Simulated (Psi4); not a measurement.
**Single-point calculation, with input and output: SnNH5**

The run: single-point calculation of SnNH5. Method and program: HF/def2-TZVP, RHF, core potentials def2 (Psi4 1.11).

The geometry comes from this level: PBE0-D4/def2-TZVP.

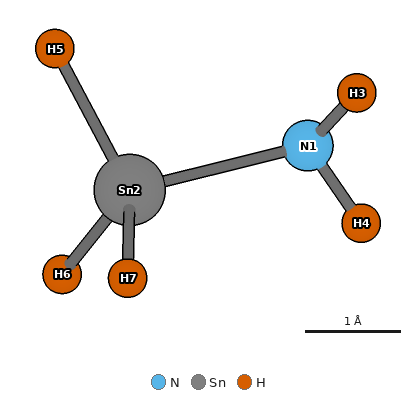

Figure 1. The input geometry (ball-and-stick view, seen at a tilt; atoms are numbered from 1 in the order of the input). Sticks mark near contacts. Bond lengths as drawn: H–N 1.01 Å, H–Sn 1.70 to 1.72 Å and N–Sn 2.03 Å.

Input (h5nsn.py)
```python
import psi4

psi4.set_memory(1600000000)
psi4.set_num_threads(1)
psi4.set_output_file('psi4.out', False)

mol = psi4.geometry("""
0 1
N     -0.499600    -1.183300     0.116600
Sn     0.136800     0.730400    -0.135600
H     -0.001800    -1.844500    -0.466500
H     -0.413700    -1.504900     1.072700
H     -0.115800     1.092800    -1.781700
H     -0.836300     1.684400     0.888000
H      1.791700     0.957100     0.260900
symmetry c1
""")

psi4.set_options({
    'basis': 'def2-TZVP',
    'scf_type': 'df',
    'guess': 'modhuckel',
})

energy_value = psi4.energy('hf')
print(f'total energy {energy_value:.8f} hartree = {energy_value * 27.211386:.5f} eV')
```

Hardware: 1 thread of Intel Xeon (Granite Rapids), 16 GiB of memory available, shared host.

Launch command:
```bash
python h5nsn.py
```

What the program printed
```
Psi4 1.11 release

   => Loading Basis Set <=

    Name: DEF2-TZVP
    Role: ORBITAL
    Keyword: BASIS

    !!!  WARNING: ECP capability is in beta. Please check occupations closely.  !!!

         ---------------------------------------------------------
                                   SCF
                              RHF Reference
                        1 Threads,   1525 MiB Core
         ---------------------------------------------------------

  ==> Geometry <==

    Molecular point group: c1
    Full point group: C1

    Geometry (in Angstrom), charge = 0, multiplicity = 1:

       Center              X                  Y                   Z               Mass
    ------------   -----------------  -----------------  -----------------  -----------------
         N           -0.570377260186    -1.697136052746     0.222057925430    14.003074004430
         SN           0.066022739814     0.216563947254    -0.030142074570   119.902201630000
         H           -0.072577260186    -2.358336052746    -0.361042074570     1.007825032230
         H           -0.484477260186    -2.018736052746     1.178157925430     1.007825032230
         H           -0.186577260186     0.578963947254    -1.676242074570     1.007825032230
         H           -0.907077260186     1.170563947254     0.993457925430     1.007825032230
         H            1.720922739814     0.443263947254     0.366357925430     1.007825032230

  Running in c1 symmetry.

  Rotational constants: A =      1.75336  B =      0.24908  C =      0.24503 [cm^-1]
  Rotational constants: A =  52564.54312  B =   7467.29527  C =   7345.79383 [MHz]
  Nuclear repulsion =   82.274392682465674

  Charge       = 0
  Multiplicity = 1
  Electrons    = 34
  Nalpha       = 17
  Nbeta        = 17

  ==> Algorithm <==

  SCF Algorithm Type is DF.
  DIIS enabled.
  MOM disabled.
  Fractional occupation disabled.
  Guess Type is MODHUCKEL.
  Energy threshold   = 1.00e-06
  Density threshold  = 1.00e-06
  Integral threshold = 1.00e-12

  ==> Primary Basis <==

  Basis Set: DEF2-TZVP
    Blend: DEF2-TZVP
    Number of shells: 47
    Number of basis functions: 111
    Number of Cartesian functions: 125
    Spherical Harmonics?: true
    Max angular momentum: 3

  Core potential: DEF2-TZVP
    Number of shells: 4
    Number of ECP primitives: 18
    Number of ECP core electrons: 28
    Max angular momentum: 3

   => Loading Basis Set <=

    Name: (DEF2-TZVP AUX)
    Role: JKFIT
    Keyword: DF_BASIS_SCF

  ==> Integral Setup <==

  DFHelper Memory: AOs need 0.039 GiB; user supplied 1.118 GiB.
  SCF_SUBTYPE=INCORE selected. In-core MEM_DF algorithm will be used.
  Using in-core AOs.

  ==> MemDFJK: Density-Fitted J/K Matrices <==

    J tasked:                   Yes
    K tasked:                   Yes
    wK tasked:                   No
    Memory [MiB]:              1144
    Algorithm:                 Core
    Schwarz Cutoff:           1E-12
    Mask sparsity (%):       0.3084
    Fitting Condition:        1E-10

   => Auxiliary Basis Set <=

  Basis Set: (DEF2-TZVP AUX)
    Blend: DEF2-UNIVERSAL-JKFIT
    Number of shells: 101
    Number of basis functions: 385
    Number of Cartesian functions: 502
    Spherical Harmonics?: true
    Max angular momentum: 5

  Minimum eigenvalue in the overlap matrix is 2.2761656021E-03.
  Reciprocal condition number of the overlap matrix is 3.6845890617E-04.
    Using symmetric orthogonalization.

  ==> Pre-Iterations <==

 WARNING: Atomic UHF is not converging! Try casting from a smaller basis or call Rob at CCMST.
   -------------------------------------------------------
    Irrep   Nso     Nmo     Nalpha   Nbeta   Ndocc  Nsocc
   -------------------------------------------------------
     A        111     111      17      17      17       0
   -------------------------------------------------------
    Total     111     111      17      17      17       0
   -------------------------------------------------------

  ==> Iterations <==

                           Total Energy        Delta E     RMS |[F,P]|

   @DF-RHF iter   1:  -269.35782174113530   -2.69358e+02   1.60279e-02 ADIIS/DIIS
   @DF-RHF iter   2:  -270.59781799126932   -1.24000e+00   3.71435e-03 ADIIS/DIIS
   @DF-RHF iter   3:  -270.69468420494627   -9.68662e-02   1.60110e-03 ADIIS/DIIS
   @DF-RHF iter   4:  -270.70924853225949   -1.45643e-02   3.65473e-04 ADIIS/DIIS
   @DF-RHF iter   5:  -270.71102815374911   -1.77962e-03   1.53246e-04 ADIIS/DIIS
   @DF-RHF iter   6:  -270.71121076287614   -1.82609e-04   3.00037e-05 DIIS
   @DF-RHF iter   7:  -270.71122779088597   -1.70280e-05   9.31864e-06 DIIS
   @DF-RHF iter   8:  -270.71122991593933   -2.12505e-06   3.02489e-06 DIIS
   @DF-RHF iter   9:  -270.71123012293964   -2.07000e-07   1.03091e-06 DIIS
   @DF-RHF iter  10:  -270.71123014726527   -2.43256e-08   2.25910e-07 DIIS
  Energy and wave function converged.

  ==> Post-Iterations <==

    Orbital Energies [Eh]
    ---------------------

    Doubly Occupied:

       1A    -15.533109     2A     -5.858919     3A     -4.048803
       4A     -4.048754     5A     -4.048136     6A     -1.324683
       7A     -1.318862     8A     -1.318671     9A     -1.312560
      10A     -1.311820    11A     -1.099826    12A     -0.670545
      13A     -0.630193    14A     -0.501621    15A     -0.450059
      16A     -0.447325    17A     -0.391261

    Virtual:

      18A      0.080401    19A      0.114752    20A      0.125547
      21A      0.154659    22A      0.169565    23A      0.200069
      24A      0.204990    25A      0.229559    26A      0.268410
      27A      0.307924    28A      0.314294    29A      0.352131
      30A      0.404628    31A      0.405422    32A      0.462191
      33A      0.506777    34A      0.530306    35A      0.546870
      36A      0.578121    37A      0.636394    38A      0.686982
      39A      0.688494    40A      0.735672    41A      0.773945
      42A      0.865300    43A      0.873073    44A      0.874629
      45A      0.908967    46A      0.917773    47A      0.932875
      48A      1.084974    49A      1.098545    50A      1.159619
      51A      1.202806    52A      1.302326    53A      1.308248
      54A      1.367111    55A      1.385094    56A      1.397948
      57A      1.425333    58A      1.468194    59A      1.599961
      60A      1.641534    61A      1.803506    62A      1.925448
      63A      1.932170    64A      1.949746    65A      1.965834
      66A      1.991706    67A      2.026361    68A      2.039186
      69A      2.233445    70A      2.251905    71A      2.302367
      72A      2.326936    73A      2.409503    74A      2.472644
      75A      2.534240    76A      2.588080    77A      2.595642
      78A      2.634030    79A      2.687856    80A      2.706061
      81A      2.723774    82A      2.756354    83A      2.771143
      84A      2.805123    85A      2.862249    86A      2.906932
      87A      2.993100    88A      3.098570    89A      3.134016
      90A      3.135312    91A      3.468873    92A      3.526625
      93A      4.065151    94A      4.404414    95A      4.524917
      96A      4.659951    97A      4.724941    98A      4.760568
      99A      5.102282   100A      5.162967   101A      5.193464
     102A      5.347366   103A      5.508276   104A      5.792722
     105A      6.085680   106A     32.940346   107A     37.123571
     108A     37.529303   109A     37.542065   110A     37.672932
     111A    114.141217

    Final Occupation by Irrep:
              A
    DOCC [    17 ]
    NA   [    17 ]
    NB   [    17 ]

  @DF-RHF Final Energy:  -270.71123014726527

   => Energetics <=

    Nuclear Repulsion Energy =             82.2743926824656739
    One-Electron Energy =                -617.3409094353476121
    Two-Electron Energy =                 264.3552866056166977
    Total Energy =                       -270.7112301472652689

Computation Completed

Properties will be evaluated at   0.000000,   0.000000,   0.000000 [a0]

Properties computed using the SCF density matrix

 Multipole Moments:

 ------------------------------------------------------------------------------------
     Multipole            Electronic (a.u.)      Nuclear  (a.u.)        Total (a.u.)
 ------------------------------------------------------------------------------------

 L = 1.  Multiply by 2.5417464519 to convert [e a0] to [Debye]
 Dipole X            :          5.1279593           -4.6674853            0.4604740
 Dipole Y            :         17.4993090          -17.5741238           -0.0748148
 Dipole Z            :         -2.4907534            2.6304411            0.1396877
 Magnitude           :                                                    0.4869766

 ------------------------------------------------------------------------------------

	total time  =          2 seconds =       0.03 minutes
```

Standard output
```
total energy -270.71123015 hartree = -7366.42778 eV
```

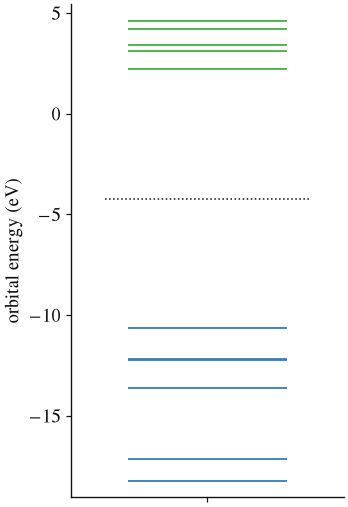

Figure 2. Orbital energies near the frontier; the dotted line parts filled from empty levels, and levels within 0.02 eV of each other stand side by side. Highest filled −10.65 eV, lowest empty 2.19 eV, 12.84 eV apart.

Summary

```json
{"quantity": "outcome", "value": "converged"}
{"quantity": "total energy", "value": "−270.711230 hartree"}
{"quantity": "basis functions", "value": "111"}
{"quantity": "HOMO", "value": "−10.65 eV"}
{"quantity": "LUMO", "value": "2.19 eV"}
{"quantity": "dipole moment", "value": "1.24 D"}
{"quantity": "wall time", "value": "2 s"}
{"quantity": "peak memory", "value": "0.22 GiB"}
```
